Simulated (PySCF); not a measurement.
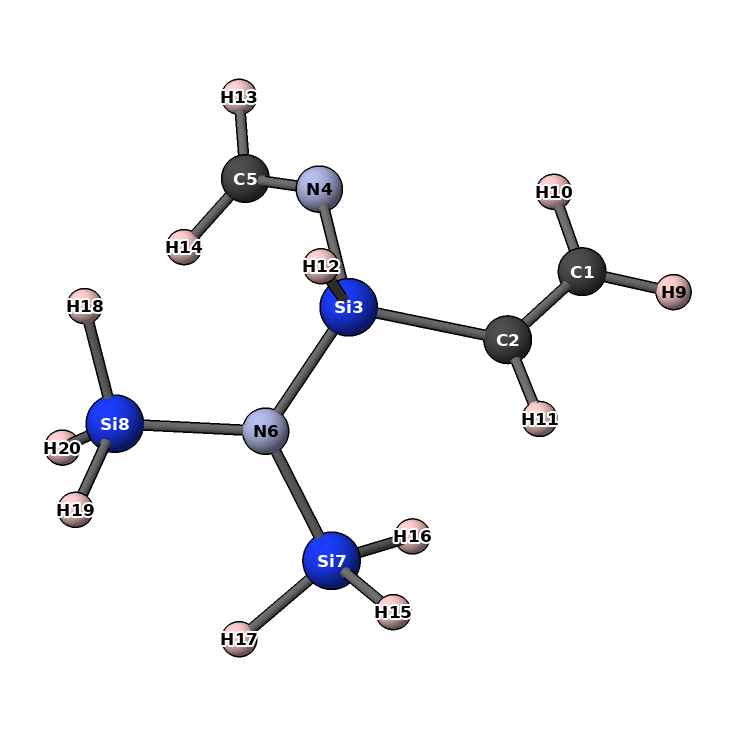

The questions are on Mulliken charges. The computed structure is the end point of a GFN2-xTB optimisation. No frequency run is at hand to confirm it as a minimum. Method: PBE0/pcSseg-1, gas phase (PySCF 2.14.0).

List the Mulliken charges.

| atom | value (e) |
| --- | --- |
| C1 | −0.13 |
| C2 | −0.54 |
| Si3 | 1.08 |
| N4 | −0.55 |
| C5 | 0.04 |
| N6 | −1.10 |
| Si7 | 0.63 |
| Si8 | 0.59 |
| H9 | 0.12 |
| H10 | 0.13 |
| H11 | 0.14 |
| H12 | −0.10 |
| H13 | 0.12 |
| H14 | 0.11 |
| H15 | −0.09 |
| H16 | −0.08 |
| H17 | −0.10 |
| H18 | −0.08 |
| H19 | −0.08 |
| H20 | −0.09 |

Mulliken values depend strongly on the basis set and can even reverse the polarity of a bond. The geometry is semi-empirical. Around Si such bond lengths and angles can be off by a tenth of an ångström or more and by several degrees, and values that hang on the shape move with them.

Timing: the PBE0/pcSseg-1 NMR shielding run behind this (20 atoms in its input) took 53 s of wall time on one thread of Intel Xeon Platinum 8488C, with a peak memory of 1 GiB. The host was shared with other jobs.
